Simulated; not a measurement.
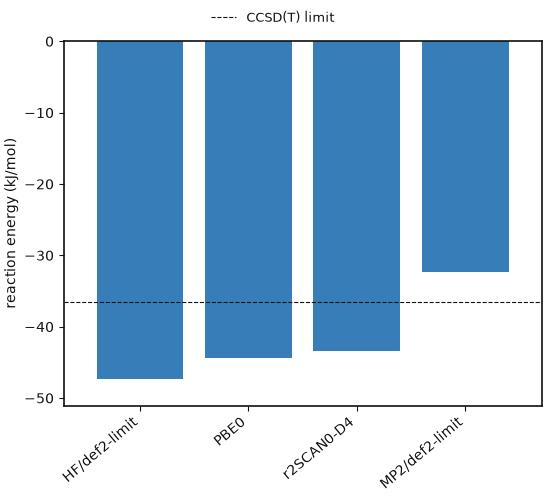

Electronic reaction energy of CH₄ClFOTi ([CH3][Ti]([OH])([F])[Cl]) + HF (F) → CH₃ClF₂Ti ([CH3][Ti]([F])([F])[Cl]) + H₂O (O) (SMILES in brackets) at several levels (functionals in def2-TZVPP unless a basis is named), isolated molecules at PBE0-D4 triple-zeta geometries, minima by their frequencies, no zero-point or thermal terms. The line is frozen-core CCSD(T) at the basis limit (MP2 extrapolated from triple and quadruple zeta, plus CCSD(T) less MP2 in a smaller set). No dispersion term is added to PBE0.

> What do zero-point energy and temperature add?

Zero-point change 5.1 kJ/mol; at 298.15 K and 1 bar the CCSD(T) limit plus thermal terms gives an enthalpy of reaction of −33.1 and a free energy of −32.0 kJ/mol (harmonic PBE0-D4 modes, ideal gas).

> Give the values.

```
         level  kJ/mol  less CCSD(T) limit
 HF/def2-limit   −47.3               −10.7
          PBE0   −44.3                −7.8
    r2SCAN0-D4   −43.4                −6.9
MP2/def2-limit   −32.4                 4.2
 CCSD(T) limit   −36.6                 0.0
```

Caveats: no scalar relativity up to krypton; outer-core shells are correlated without core-valence functions, which makes the correlated values less sure.
